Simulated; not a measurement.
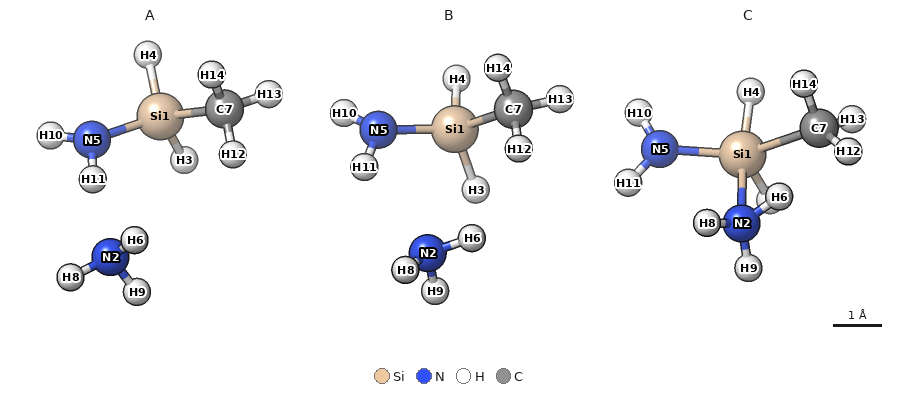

3 geometries from one relaxation of CH₁₀N₂Si (started from a transition state, displaced along its imaginary mode), in shuffled order. A ball-and-stick model, seen at a tilt.

Theory: RKS PBE0-D4/def2-TZVP. (force threshold 0.005 eV/Å; at most 200 steps)

Put them in the order of the run, from the start to the converged end.

Answer. C, B, A. They are steps 0, 9, 54, at +163.5 kJ/mol, +6.71 kJ/mol relative to the last. The largest move after the best rigid fit is that of H6, 1.88 Å. Largest moves by element: H 1.88 Å, N 1.22 Å, Si 1.05 Å, C 0.67 Å. Near-neighbour distances that change, for instance: Si1–H6 1.954 → 4.372 Å, Si1–N2 1.997 → 4.131 Å, Si1–C7 2.101 → 1.868 Å, Si1–N5 1.754 → 1.715 Å. Bonds break, among them: Si1–N2 (2.00 → 4.13 Å). Bond angles that change, for instance: N5–Si1–C7 136.7° → 109.2°, H4–Si1–C7 84.8° → 111.1°, Si1–C7–H12 136.0° → 110.5°. Over 46 accepted moves (54 points after the start) the energy falls by 163.5 kJ/mol. The largest force component goes from 2.2 to 0.0032 eV/Å. The line search rejected the trial steps at points 13, 29, 39, 41, 43, 50, 52, 53 of the run, counted from 0. The forces were under the threshold at step 38 (counted from 0), but the run went on from there. Cost: 82 s on 8 threads of Arm Neoverse V1 (shared host).
